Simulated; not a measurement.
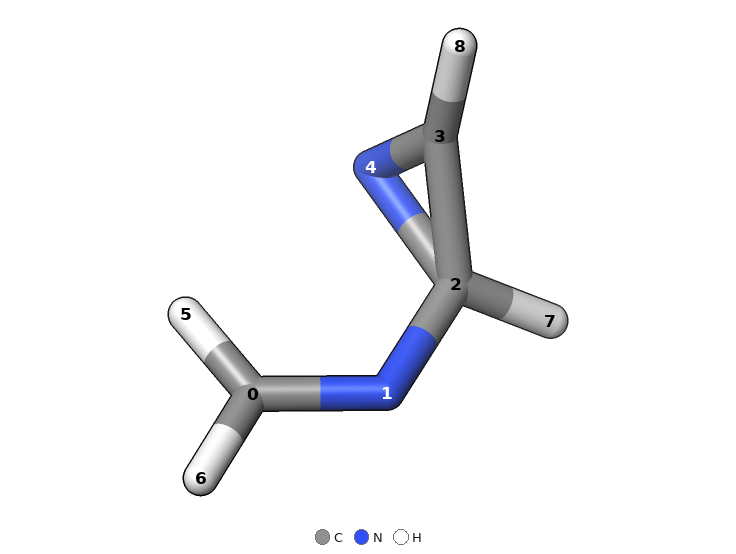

The picture shows the input geometry. Atoms are numbered from 0, in the order of the input.

Input:

```yaml
crystal:
  periodic: [false, false, false]
  atoms:
    - {symbol: C, position_ang: [0.500951, 1.128448, -0.966160]}
    - {symbol: N, position_ang: [-0.396426, 1.042424, -0.084419]}
    - {symbol: C, position_ang: [-0.778536, -0.233994, 0.391769]}
    - {symbol: C, position_ang: [0.149337, -1.131906, 1.024742]}
    - {symbol: N, position_ang: [-0.116150, -1.509086, -0.135366]}
    - {symbol: H, position_ang: [1.009874, 0.258675, -1.395741]}
    - {symbol: H, position_ang: [0.785169, 2.114323, -1.329402]}
    - {symbol: H, position_ang: [-1.838653, -0.303045, 0.611803]}
    - {symbol: H, position_ang: [0.772934, -1.412239, 1.865774]}
basis:
  gaussian: {orbitals: def2-SVP}
hamiltonian: {xc: {name: BLYP}}
md: {timestep: 0.5 fs, n_steps: 50, ensemble: nve, temperature: 500, initial_velocities: maxwell_boltzmann, seed: 307}
```

Command:

```sh
dft run in.yaml --threads 2 --pin off --events-out ev --progress --plain --max-ram 4352MiB
```

What the program printed (its end):

```
mean field -6146.00935716 eV, -225.8616779609 hartree, gradient 2.0e-5 eV, S^2 0.000000; 0 other end points of the search recorded, 0 dependent functions left out
the calculation of the forces begins
reference -6146.00963432 eV, -225.8616881465 hartree; 18, 18 occupied and 72, 72 virtual orbitals, 1050 factors
1050 factors; their error is unknown
mean field -6146.00935716 eV, -225.8616779609 hartree, gradient 2.0e-5 eV, S^2 0.000000; 1 other end points of the search recorded, 0 dependent functions left out
the calculation of the forces begins
reference -6146.00963432 eV, -225.8616881465 hartree; 18, 18 occupied and 72, 72 virtual orbitals, 1050 factors
md step    50: t =    25.00 fs  T =   247.7 K  F+E_penalty+E_count = -6146.00935716 eV  E_kin = 0.224106 eV  conserved = -6145.78525087 eV  (52 SCF iters)
Total energy: -6146.00963432 eV, -225.8616881465 hartree
Atom 0 at     0.514668     1.172161    -0.973046 Å, force     0.374260    -2.884432    -0.524395 eV/Å
Atom 1 at    -0.374030     1.059631    -0.085249 Å, force    -1.950252    -0.038052     1.214213 eV/Å
Atom 2 at    -0.856080    -0.219140     0.411847 Å, force     3.153028     0.405567    -0.642845 eV/Å
Atom 3 at     0.157807    -1.105427     1.016919 Å, force    -0.881239    -0.756832    -1.060294 eV/Å
Atom 4 at    -0.086350    -1.587267    -0.128721 Å, force    -0.756575     0.717409    -0.158489 eV/Å
Atom 5 at     0.961790     0.214618    -1.419060 Å, force    -0.024764     0.872702     0.053979 eV/Å
Atom 6 at     0.812150     2.114118    -1.368786 Å, force     0.461935     1.407142    -0.355823 eV/Å
Atom 7 at    -1.903589    -0.298557     0.627754 Å, force    -0.943245    -0.012728     0.181681 eV/Å
Atom 8 at     0.793296    -1.538567     1.767732 Å, force     0.566852     0.289223     1.291973 eV/Å
Dipole moment:     0.150016     0.012481     0.214529 e Å
```

The calculation finished and met its thresholds.

Run time: the run behind this (9 atoms in its input) took 69 s of wall time on 2 threads of Arm Neoverse V1. The host was shared, and the program was a development build.
